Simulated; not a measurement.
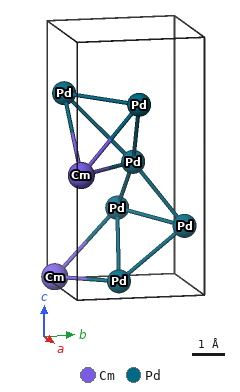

Starting structure of crystalline CmPd₃ (built on the AuCu3 type) (coarse preliminary run). Style: ball-and-stick. Shown: the cell of the calculation, slightly off an axis.

Case: atoms moved at random (sigma 0.15 Å), then relaxed at fixed volume.

Theory: DFT PBE, scalar-relativistic, plane waves, PAW.

Input file:
```yaml
crystal:
  lattice:
    - [4.1666304194, 0.0, 0.0]
    - [0.0, 4.1666304194, 0.0]
    - [0.0, 0.0, 8.3332608388]
  atoms:
    - { symbol: Cm, position: [0.0389738447, 0.0505382294, 0.0095649803], spin: 7.32 }
    - { symbol: Pd, position: [0.0383175068, 0.5415100237, 0.2677038515] }
    - { symbol: Pd, position: [0.4473087887, 0.4586871521, 0.0178977939] }
    - { symbol: Pd, position: [0.5145380237, -0.0419940335, 0.2286742205] }
    - { symbol: Cm, position: [-0.0623681527, 0.047383647, 0.477604387], spin: 7.32 }
    - { symbol: Pd, position: [-0.0174749266, 0.4907759314, 0.7468796559] }
    - { symbol: Pd, position: [0.4448354558, 0.5708194681, 0.4789302748] }
    - { symbol: Pd, position: [0.4669467038, 0.0233751404, 0.7577202376] }
basis:
  ecutwfc: 420
  ecutrho_ratio: 4
kpoints:
  mp_grid: { grid: [6, 6, 3] }
hamiltonian:
  xc: pbe
scf:
  occupations: { method: gaussian, width: 0.05 }
  lower_state_search: "off"
output:
  forces: true
  stress: true
  eigenvalues: true
  populations: true
magnetization:
  spin_polarized: true
relax:
  f_tol: 0.02
  max_steps: 80
  cell: { stress_tol: 0.2, fix: [volume] }
checkpoint:
  read: start.run
  write: ck
  compress: false
  write_wavefunctions: false
  write_every: 100000
```

Launched with:
```bash
dft run input.yaml --threads 2 --pin off --max-ram 2662MiB --backend cpu --events-out ev --progress --plain --runs-dir out
```

Where does the relaxation end?

Answer. Over 3 accepted moves (4 points after the start) the energy falls by 265 meV per atom. The largest force component goes from 3.1 to 0.0046 eV/Å. Pressure: 9.19 GPa at the start and 0.22 GPa at the end. The SCF was repeated once at an unchanged geometry on a basis and grid sized afresh for the cell, which shifted the energy by less than 0.05 meV per atom at most. Pd3 moves most relative to the cell: 0.33 Å along [2 3 −1]. Largest moves by element: Pd 0.33 Å, Cm 0.29 Å. The drawn cell changes at constant volume: a 4.167 → 4.165 Å (0.0 %), b 4.167 → 4.170 Å (+0.1 %), c 8.333 → 8.331 Å (0.0 %). Some distances before and after: Cm1–Pd3 2.407 → 2.947 Å, Cm1–Pd3 (another image) 3.488 → 2.949 Å, Pd2–Pd7 2.446 → 2.944 Å, Pd4–Pd7 3.310 → 2.948 Å. The space group (tolerance 0.01 Å) goes from P1 (No. 1) to Pm-3m (No. 221). The run may lie on a higher electronic state than the lowest, so the end point isn't shown to be the ground-state structure.

Final geometry:

```
CELL_PARAMETERS angstrom
4.16463 0.00163 -0.00048
0.00163 4.16990 -0.00014
-0.00096 -0.00028 8.33073
ATOMIC_POSITIONS crystal
Cm 0.98394 0.01760 0.99815
Pd 0.98390 0.51775 0.24820
Pd 0.48389 0.51738 0.99814
Pd 0.48395 0.01759 0.24804
Cm 0.98375 0.01775 0.49810
Pd 0.98392 0.51754 0.74809
Pd 0.48380 0.51790 0.49809
Pd 0.48391 0.01758 0.74817
```

The end point in the same view:

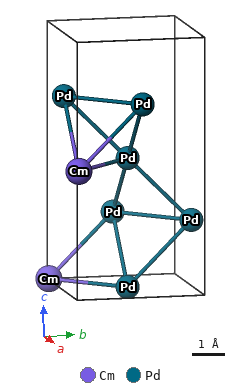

Run time: a run of the PBE fixed-volume relaxation behind this (8 atoms in its input) took 4.3 min of wall time on 2 threads (processor not recorded). The program was a development build.
